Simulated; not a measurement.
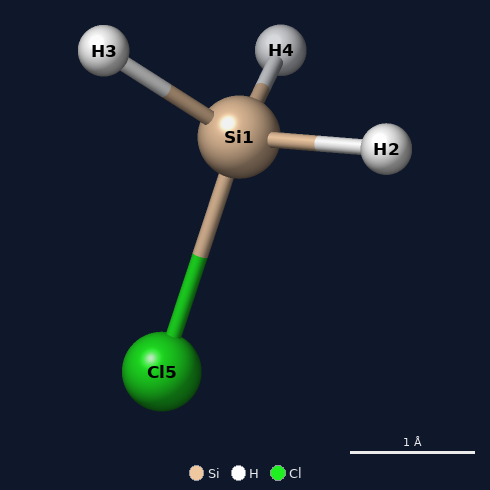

The view is orthographic, and the bar gives the scale. The computed structure is the end point of a PBE0-D4/def2-TZVP optimisation.

Give an XYZ file in the frame of the picture: x to the right, y up, z towards the viewer, origin at the mean of the atomic positions.

```xyz
5
ClH3Si
Si   0.04   0.12   0.03
H    1.23   0.02   0.90
H   -1.06   0.82   0.73
H    0.38   0.82  -1.23
Cl  -0.59  -1.78  -0.43
```

The PBE0-D4/def2-TZVP relaxation behind this (5 atoms in its input) took 3 s (wall time) on 4 threads of Arm Neoverse V1. The host was shared, and the program was a development build.
